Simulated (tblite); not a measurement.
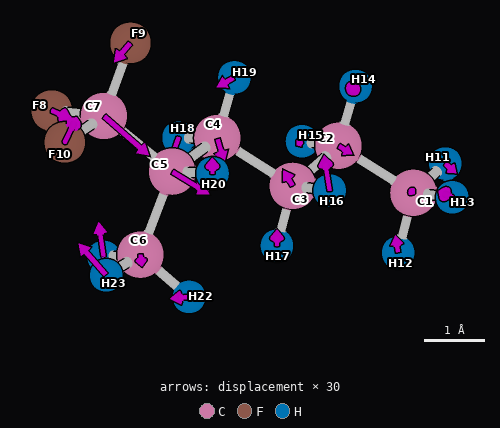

This is a relaxation of C₇H₁₃F₃. The starting structure is drawn; purple arrows show the displacements, magnified 30 times. The two geometries are superimposed by the best rigid fit.

Style: ball-and-stick. Shown at a tilt.

All numbers below come from GFN2-xTB geometry optimisation, gas phase in tblite. 

Q: What did the optimiser do to the structure, and how much energy did it gain?

A: Over 22 geometry steps the energy falls by 1.51 kcal/mol. The largest move after the best rigid fit is that of a C atom, 0.036 Å. By element the largest moves are C 0.036 Å, F 0.029 Å, H 0.028 Å. Among the contacts that change: C–C 1.549 → 1.527 Å, C–F 1.360 → 1.344 Å, C–H 1.107 → 1.092 Å, C–C 1.532 → 1.523 Å. Among the angles between lasting bonds that change: H–C–H 106.3° → 108.4°, C–C–F 110.5° → 112.5°.

Run time: the GFN2-xTB geometry optimisation behind this (23 atoms in its input) took 0.26 s on one thread of Intel Xeon at 2.7 GHz, with a peak memory of 0.18 GiB. The host was shared, so the time is rough.
